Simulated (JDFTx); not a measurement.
## Run report: CO, geometry relaxation

CO (2 atoms in the cell), computed with Kohn-Sham DFT of a periodic cell, PBE, PseudoDojo-SR-PBE-0.5-standard, no spin polarisation (JDFTx 1.7.0 (patched build)).

It belongs to a series of runs on one base structure; here: atoms moved at random by about 0.05 A.

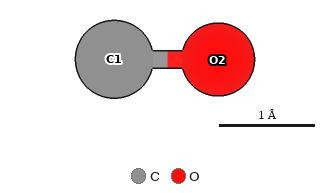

Figure 1. The input geometry (ball-and-stick view of the molecule without its box, seen at a tilt; atoms are numbered from 1 in the order of the input). An atom can appear more than once, as a periodic image. Bond lengths as drawn: C–O 1.09 Å.

### Input
```
lattice \
   18.8972612463     0.0000000000     0.0000000000 \
    0.0000000000    18.8972612463     0.0000000000 \
    0.0000000000     0.0000000000    18.8972612463
coords-type Cartesian
ion C     10.3262383327     9.1563277862     9.8648616993 1
ion O      8.5555649539     9.8133288679     9.0293192933 1

ion-species pseudo/C.upf
ion-species pseudo/O.upf
elec-cutoff 42
elec-ex-corr gga-PBE
kpoint-folding 1 1 1
elec-n-bands 5
electronic-minimize nIterations 100 energyDiffThreshold 1e-07
coulomb-interaction Isolated
coulomb-truncation-embed 9.440902 9.484828 9.447090
core-overlap-check none
forces-output-coords Cartesian
ionic-minimize nIterations 40 energyDiffThreshold 1e-6 knormThreshold 1e-4

dump-name run.$VAR
dump End Ecomponents EigStats BandEigs Kpoints Forces
```

Hardware: 1 thread of Arm Neoverse V1, 24 GiB of memory available, shared host.

Command:
```bash
jdftx -c 1 -i CO.in -o CO.out
```

### What the program printed
```
*************** JDFTx 1.7.0 (patched build) ***************

Input parsed successfully to the following command list (including defaults):
[... the input with its defaults ...]

---------- Setting up symmetries ----------

Found 48 point-group symmetries of the bravais lattice
Found 1 space-group symmetries with basis
Applied RMS atom displacement 0 bohrs to make symmetries exact.

---------- Initializing the Grid ----------
R =
[      18.8973            0            0  ]
[            0      18.8973            0  ]
[            0            0      18.8973  ]
unit cell volume = 6748.33
G =
[   0.332492          0          0  ]
[          0   0.332492          0  ]
[          0          0   0.332492  ]
Minimum fftbox size, Smin = [  112  112  112  ]
Chosen fftbox size, S = [  112  112  112  ]

---------- Exchange Correlation functional ----------
Initalized PBE GGA exchange.
Initalized PBE GGA correlation.

---------- Setting up pseudopotentials ----------
Width of ionic core gaussian charges (only for fluid interactions / plotting) set to 0

Reading pseudopotential file 'pseudo/C.upf':
  'C' pseudopotential, 'PBE' functional
  Generated using ONCVPSP code by D. R. Hamann
  4 valence electrons, 2 orbitals, 4 projectors, 1001 radial grid points, with lMax = 1
    2S    l: 0   occupation:  2.0   eigenvalue: -0.505335
    2P    l: 1   occupation:  2.0   eigenvalue: -0.194238
  Core radius for overlap checks: 1.21 bohrs.

Reading pseudopotential file 'pseudo/O.upf':
  'O' pseudopotential, 'PBE' functional
  Generated using ONCVPSP code by D. R. Hamann
  6 valence electrons, 2 orbitals, 5 projectors, 936 radial grid points, with lMax = 2
    2S    l: 0   occupation:  2.0   eigenvalue: -0.880572
    2P    l: 1   occupation:  4.0   eigenvalue: -0.331869
  Core radius for overlap checks: 1.39 bohrs.

Initialized 2 species with 2 total atoms.

Folded 1 k-points by 1x1x1 to 1 k-points.

---------- Setting up k-points, bands, fillings ----------
No reducable k-points.
Computing the number of bands and number of electrons
Calculating initial fillings.
nElectrons:  10.000000   nBands: 5   nStates: 1

----- Setting up reduced wavefunction bases (one per k-point) -----
average nbasis = 87655.000 , ideal nbasis = 87733.314

---------- Setting up coulomb interaction ----------
Setting up double-sized grid for truncated Coulomb potentials:
R =
[      37.7945            0            0  ]
[            0      37.7945            0  ]
[            0            0      37.7945  ]
unit cell volume = 53986.7
G =
[   0.166246          0          0  ]
[          0   0.166246          0  ]
[          0          0   0.166246  ]
Chosen fftbox size, S = [  224  224  224  ]
Integer grid location selected as the embedding center:
   Grid: [  56  56  56  ]
   Lattice: [  0.499591  0.501915  0.499918  ]
   Cartesian: [  9.4409  9.48483  9.44709  ]
Constructing Wigner-Seitz cell: 6 faces (6 quadrilaterals, 0 hexagons)
Range-separation parameter for embedded mesh potentials due to point charges: 0.518204 bohrs.
Constructing Wigner-Seitz cell: 6 faces (6 quadrilaterals, 0 hexagons)
Gaussian width for range separation: 1.99119 bohrs.
FFT grid for long-range part: [ 224 224 224 ].
Planning fourier transform ... Done.
Computing truncated long-range part in real space ... Done.
Adding short-range part in reciprocal space ... Done.

---------- Allocating electronic variables ----------
Initializing wave functions:  linear combination of atomic orbitals
C pseudo-atom occupations:   s ( 2 )  p ( 2 )
O pseudo-atom occupations:   s ( 2 )  p ( 4 )
	FillingsUpdate:  mu: -0.193134534  nElectrons: 10.000000
LCAOMinimize: Iter:   0  Etot: -21.3968068925712274  |grad|_K:  3.519e-02  alpha:  1.000e+00
	FillingsUpdate:  mu: -0.200000000  nElectrons: 10.000000
LCAOMinimize: Iter:   1  Etot: -21.4127159154310824  |grad|_K:  8.512e-03  alpha:  2.629e-01  linmin: -4.811e-01  cgtest:  6.468e-01
LCAOMinimize: Encountered beta<0, resetting CG.
	FillingsUpdate:  mu: -0.200000000  nElectrons: 10.000000
LCAOMinimize: Iter:   2  Etot: -21.4147759885048785  |grad|_K:  5.629e-03  alpha:  7.240e-01  linmin:  2.599e-02  cgtest: -1.260e-01
	FillingsUpdate:  mu: -0.200000000  nElectrons: 10.000000
LCAOMinimize: Iter:   3  Etot: -21.4151754958341058  |grad|_K:  1.168e-03  alpha:  3.269e-01  linmin: -1.367e-02  cgtest:  7.095e-01
LCAOMinimize: Encountered beta<0, resetting CG.
LCAOMinimize: None of the convergence criteria satisfied after 3 iterations.

-------- Electronic minimization -----------
ElecMinimize: Iter:   0  Etot: -21.415175495834113  |grad|_K:  1.031e-03  alpha:  1.000e+00
ElecMinimize: Iter:   1  Etot: -21.638061548954184  |grad|_K:  4.027e-04  alpha:  4.958e-01  linmin: -1.902e-02
ElecMinimize: Iter:   2  Etot: -21.670060391103760  |grad|_K:  2.439e-04  alpha:  4.461e-01  linmin:  5.215e-04
ElecMinimize: Iter:   3  Etot: -21.684893214515586  |grad|_K:  1.230e-04  alpha:  5.693e-01  linmin:  4.909e-05
ElecMinimize: Iter:   4  Etot: -21.688712288436651  |grad|_K:  7.817e-05  alpha:  5.755e-01  linmin: -5.210e-04
ElecMinimize: Iter:   5  Etot: -21.690007220469148  |grad|_K:  4.031e-05  alpha:  4.832e-01  linmin:  2.131e-04
ElecMinimize: Iter:   6  Etot: -21.690413701444164  |grad|_K:  2.241e-05  alpha:  5.709e-01  linmin:  4.882e-04
ElecMinimize: Iter:   7  Etot: -21.690569439468668  |grad|_K:  1.320e-05  alpha:  7.077e-01  linmin:  1.429e-04
ElecMinimize: Iter:   8  Etot: -21.690616041248859  |grad|_K:  7.534e-06  alpha:  6.103e-01  linmin: -1.727e-05
ElecMinimize: Iter:   9  Etot: -21.690631519363986  |grad|_K:  4.503e-06  alpha:  6.221e-01  linmin: -2.430e-05
ElecMinimize: Iter:  10  Etot: -21.690636206287820  |grad|_K:  2.935e-06  alpha:  5.273e-01  linmin: -2.242e-05
ElecMinimize: Iter:  11  Etot: -21.690638207850412  |grad|_K:  1.674e-06  alpha:  5.301e-01  linmin: -3.478e-05
ElecMinimize: Iter:  12  Etot: -21.690638926045221  |grad|_K:  9.587e-07  alpha:  5.846e-01  linmin: -4.491e-05
ElecMinimize: Iter:  13  Etot: -21.690639153553605  |grad|_K:  5.555e-07  alpha:  5.647e-01  linmin: -1.511e-05
ElecMinimize: Iter:  14  Etot: -21.690639226114790  |grad|_K:  3.141e-07  alpha:  5.365e-01  linmin:  2.155e-05
ElecMinimize: Iter:  15  Etot: -21.690639252846967  |grad|_K:  1.777e-07  alpha:  6.182e-01  linmin:  3.822e-05
ElecMinimize: Converged (|Delta Etot|<1.000000e-07 for 2 iters).
Setting wave functions to eigenvectors of Hamiltonian

# Ionic positions in cartesian coordinates:
ion C  10.326238332700001   9.156327786200000   9.864861699300000 1
ion O   8.555564953899999   9.813328867899999   9.029319293300002 1

# Forces in Cartesian coordinates:
force C   0.087687817603119  -0.032536025707618   0.041377818678866 1
force O  -0.087689840503136   0.032502638847309  -0.041401134443994 1

# Energy components:
   Eewald =       11.6211304562613602
       EH =       29.0684653479233184
     Eloc =      -69.1663734591666497
      Enl =       -2.6539424545405899
      Exc =       -6.1640831842746557
 Exc_core =        0.8127604581818574
       KE =       14.7914035827683925
-------------------------------------
     Etot =      -21.6906392528469674

IonicMinimize: Iter:   0  Etot: -21.690639252846967  |grad|_K:  5.905e-02

#--- Lowdin population analysis ---
# oxidation-state C +0.249
# oxidation-state O -0.068

-------- Electronic minimization -----------
ElecMinimize: Iter:   0  Etot: -21.250099236990700  |grad|_K:  1.671e-03  alpha:  1.000e+00
ElecMinimize: Iter:   1  Etot: -21.653589940687986  |grad|_K:  4.060e-04  alpha:  3.501e-01  linmin: -2.029e-01
ElecMinimize: Iter:   2  Etot: -21.682543136853930  |grad|_K:  1.266e-04  alpha:  3.791e-01  linmin: -1.472e-04
ElecMinimize: Iter:   3  Etot: -21.685428945753550  |grad|_K:  5.755e-05  alpha:  4.110e-01  linmin: -5.712e-06
ElecMinimize: Iter:   4  Etot: -21.686215552325073  |grad|_K:  2.966e-05  alpha:  5.419e-01  linmin:  2.425e-04
ElecMinimize: Iter:   5  Etot: -21.686409286157460  |grad|_K:  1.720e-05  alpha:  5.025e-01  linmin:  4.018e-05
ElecMinimize: Iter:   6  Etot: -21.686486086891623  |grad|_K:  7.987e-06  alpha:  5.921e-01  linmin:  5.820e-05
ElecMinimize: Iter:   7  Etot: -21.686502765592152  |grad|_K:  4.512e-06  alpha:  5.965e-01  linmin: -4.446e-05
ElecMinimize: Iter:   8  Etot: -21.686508107141755  |grad|_K:  2.564e-06  alpha:  5.987e-01  linmin: -3.011e-05
ElecMinimize: Iter:   9  Etot: -21.686509761132911  |grad|_K:  1.562e-06  alpha:  5.740e-01  linmin: -1.377e-05
ElecMinimize: Iter:  10  Etot: -21.686510335653026  |grad|_K:  9.499e-07  alpha:  5.376e-01  linmin: -2.801e-06
ElecMinimize: Iter:  11  Etot: -21.686510549378973  |grad|_K:  4.865e-07  alpha:  5.405e-01  linmin:  6.325e-07
ElecMinimize: Iter:  12  Etot: -21.686510613372445  |grad|_K:  2.839e-07  alpha:  6.170e-01  linmin:  7.517e-06
ElecMinimize: Iter:  13  Etot: -21.686510631298759  |grad|_K:  1.676e-07  alpha:  5.075e-01  linmin: -2.422e-05
ElecMinimize: Converged (|Delta Etot|<1.000000e-07 for 2 iters).
Setting wave functions to eigenvectors of Hamiltonian
IonicMinimize: 	Wolfe criterion not satisfied: alpha: 0.977768  (E-E0)/|gdotd0|: 0.197354  gdotd/gdotd0: -1.13456 (taking cubic step)

-------- Electronic minimization -----------
ElecMinimize: Iter:   0  Etot: -21.687058982270340  |grad|_K:  2.170e-04  alpha:  1.000e+00
ElecMinimize: Iter:   1  Etot: -21.693124571533435  |grad|_K:  6.712e-05  alpha:  2.951e-01  linmin: -2.420e-04
ElecMinimize: Iter:   2  Etot: -21.693991276405868  |grad|_K:  2.810e-05  alpha:  4.389e-01  linmin: -3.739e-04
ElecMinimize: Iter:   3  Etot: -21.694229808578328  |grad|_K:  1.972e-05  alpha:  6.891e-01  linmin: -2.816e-04
ElecMinimize: Iter:   4  Etot: -21.694300028624660  |grad|_K:  7.874e-06  alpha:  4.120e-01  linmin: -1.367e-05
ElecMinimize: Iter:   5  Etot: -21.694315970310914  |grad|_K:  3.929e-06  alpha:  5.867e-01  linmin:  1.394e-04
ElecMinimize: Iter:   6  Etot: -21.694320357875213  |grad|_K:  2.272e-06  alpha:  6.484e-01  linmin:  9.074e-05
ElecMinimize: Iter:   7  Etot: -21.694321791039656  |grad|_K:  1.275e-06  alpha:  6.335e-01  linmin:  1.073e-05
ElecMinimize: Iter:   8  Etot: -21.694322201784647  |grad|_K:  7.489e-07  alpha:  5.769e-01  linmin:  7.241e-06
ElecMinimize: Iter:   9  Etot: -21.694322330204447  |grad|_K:  4.419e-07  alpha:  5.224e-01  linmin: -2.285e-05
ElecMinimize: Iter:  10  Etot: -21.694322379648902  |grad|_K:  2.370e-07  alpha:  5.778e-01  linmin:  4.102e-06
ElecMinimize: Iter:  11  Etot: -21.694322395538045  |grad|_K:  1.494e-07  alpha:  6.457e-01  linmin: -7.985e-05
ElecMinimize: Converged (|Delta Etot|<1.000000e-07 for 2 iters).
Setting wave functions to eigenvectors of Hamiltonian

# Ionic positions in cartesian coordinates:
ion C  10.358769607086360   9.144263589054223   9.880216590376399 1
ion O   8.523033679513640   9.825393065045779   9.013964402223603 1

# Forces in Cartesian coordinates:
force C  -0.000388406415464   0.000145143683783  -0.000183362909560 1
force O   0.000393389828542  -0.000211843078413   0.000156818970119 1

# Energy components:
   Eewald =       11.2092558414578818
       EH =       28.7357665656294756
     Eloc =      -68.3409137858834157
      Enl =       -2.5777042208971368
      Exc =       -6.1205202907405329
 Exc_core =        0.8127604344060032
       KE =       14.5870330604896807
-------------------------------------
     Etot =      -21.6943223955380446

IonicMinimize: Iter:   1  Etot: -21.694322395538045  |grad|_K:  2.668e-04  alpha:  3.710e-01  linmin:  9.939e-01

#--- Lowdin population analysis ---
# oxidation-state C +0.253
# oxidation-state O -0.085

-------- Electronic minimization -----------
ElecMinimize: Iter:   0  Etot: -21.694322424380815  |grad|_K:  7.022e-07  alpha:  1.000e+00
ElecMinimize: Iter:   1  Etot: -21.694322485834181  |grad|_K:  2.183e-07  alpha:  2.844e-01  linmin:  2.835e-05
ElecMinimize: Iter:   2  Etot: -21.694322495741304  |grad|_K:  1.044e-07  alpha:  4.745e-01  linmin:  9.887e-04
ElecMinimize: Converged (|Delta Etot|<1.000000e-07 for 2 iters).
Setting wave functions to eigenvectors of Hamiltonian

# Ionic positions in cartesian coordinates:
ion C  10.358625237126365   9.144329456031800   9.880153746901934 1
ion O   8.523178049473636   9.825327198068202   9.014027245698067 1

# Forces in Cartesian coordinates:
force C  -0.000094326594460   0.000033937865257  -0.000045491625821 1
force O   0.000105014269659  -0.000101183847182   0.000022087286349 1

# Energy components:
   Eewald =       11.2110378035830447
       EH =       28.7372100379463866
     Eloc =      -68.3444858968266118
      Enl =       -2.5779376536839238
      Exc =       -6.1207051987772436
 Exc_core =        0.8127604364499131
       KE =       14.5877979755671348
-------------------------------------
     Etot =      -21.6943224957413037

IonicMinimize: Iter:   2  Etot: -21.694322495741304  |grad|_K:  7.220e-05  alpha:  1.000e+00  linmin: -9.438e-01
IonicMinimize: Converged (|grad|_K<1.000000e-04).

#--- Lowdin population analysis ---
# oxidation-state C +0.253
# oxidation-state O -0.084

Dumping 'run.eigStats' ...
	eMin: -1.077694 at state 0 ( [ +0.000000 +0.000000 +0.000000 ] spin 0 )
	HOMO: -0.332225 at state 0 ( [ +0.000000 +0.000000 +0.000000 ] spin 0 )
	mu  : unavailable
	LUMO: unavailable
	eMax: -0.332225 at state 0 ( [ +0.000000 +0.000000 +0.000000 ] spin 0 )
	HOMO-LUMO gap: unavailable
	Optical gap  : unavailable
Done!
```

### Trajectory as extended XYZ (Å, eV, eV/Å), 3 frames, from step=0 to step=2
```
2
Lattice="10.0000 0.0000 0.0000 0.0000 10.0000 0.0000 0.0000 0.0000 10.0000" Properties=species:S:1:pos:R:3:forces:R:3 step=0 energy=-590.23236
C     5.4644    4.8453    5.2203    4.5091  -1.6731   2.1277
O     4.5274    5.1930    4.7781   -4.5092   1.6714  -2.1289
2
Lattice="10.0000 0.0000 0.0000 0.0000 10.0000 0.0000 0.0000 0.0000 10.0000" Properties=species:S:1:pos:R:3:forces:R:3 step=1 energy=-590.33259
C     5.4816    4.8389    5.2284   -0.0200   0.0075  -0.0094
O     4.5102    5.1994    4.7700    0.0202  -0.0109   0.0081
2
Lattice="10.0000 0.0000 0.0000 0.0000 10.0000 0.0000 0.0000 0.0000 10.0000" Properties=species:S:1:pos:R:3:forces:R:3 step=2 energy=-590.33259
C     5.4815    4.8390    5.2284   -0.0049   0.0017  -0.0023
O     4.5103    5.1993    4.7700    0.0054  -0.0052   0.0011
```

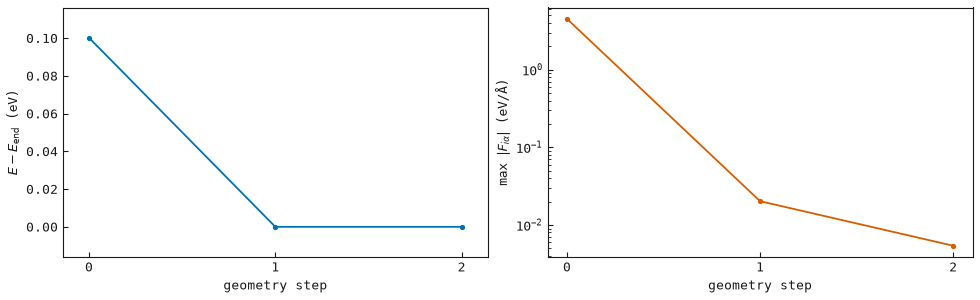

Figure 2. Progress of the relaxation, step by step (steps are counted from 0).

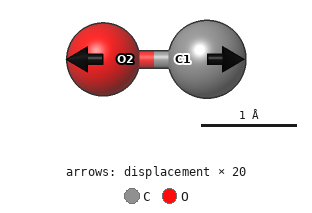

Figure 3. The starting structure with the displacements as black arrows, magnified 20 times (ball-and-stick view of the molecule without its box, seen at an oblique angle). The two geometries are laid on each other by the best rigid fit. After 2 geometry steps the energy has fallen by 0.100 eV. Largest force component: 4.5 eV/Å at the start, 0.0054 eV/Å at the end. The largest moves after the best rigid fit, 0.020 Å, are those of C1 and O2. Largest moves by element: O 0.020 Å, C 0.020 Å. Distances before and after: C1–O2 1.093 → 1.133 Å. (Atoms are counted from 1 in the order of the input.)

### Key numbers

| quantity | value |
| --- | --- |
| outcome | converged |
| electrons treated | 10 |
| free energy | −590.3326 eV |
| final volume | 1000.01 Å³ |
| largest force (length of the vector) at the end | 0.008 eV/Å |
| wall time | 2.4 min |
| peak memory | 0.62 GiB |

Points of doubt noted for this run: forces on coarse density grid.
